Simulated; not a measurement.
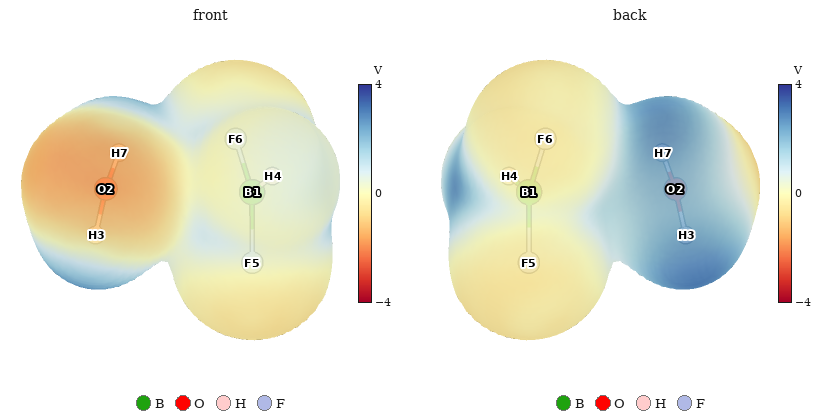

BF2H···H2O. The molecular electrostatic potential painted on the density surface at 0.004 e/bohr³, seen from the front and from behind; red is negative and blue positive.

Not at a stationary point (largest force 0.9 eV/Å).

All numbers below come from RKS B3LYP-D4/def2-SVP.

```yaml
atoms:
  - { symbol: B, position_ang: [0.0615, 0.4100, -0.4222] }
  - { symbol: O, position_ang: [-0.0146, -0.0749, 2.1318] }
  - { symbol: H, position_ang: [-0.9562, -0.2985, 2.1799] }
  - { symbol: H, position_ang: [1.0658, -0.1545, -0.7483] }
  - { symbol: F, position_ang: [-1.1319, -0.1168, -0.6322] }
  - { symbol: F, position_ang: [0.0962, 1.6512, 0.0439] }
  - { symbol: H, position_ang: [-0.0198, 0.9057, 2.0301] }
```

Question: Which sites attract a positive test charge, and which a negative one?

Answer: A positive charge is drawn to the negative regions and a negative charge to the positive ones. The most negative region (about −1.7 V, or −39 kcal/mol for a unit charge) lies over O2, the most positive (about +3.0 V, or +69 kcal/mol for a unit charge) over H3. O2 is a likely acceptor of a hydrogen bond.

Cost: the B3LYP-D4/def2-SVP relaxation behind this (7 atoms in its input) took 13 s on one thread of Intel Xeon 6975P-C (Granite Rapids), with a peak memory of 0.16 GiB. Launch command: `dft run input.yaml --threads 1 --pin off --max-ram 2048MiB --backend cpu --events-out ev --progress --plain --runs-dir out`. The host was shared with other jobs. The program was a development build.
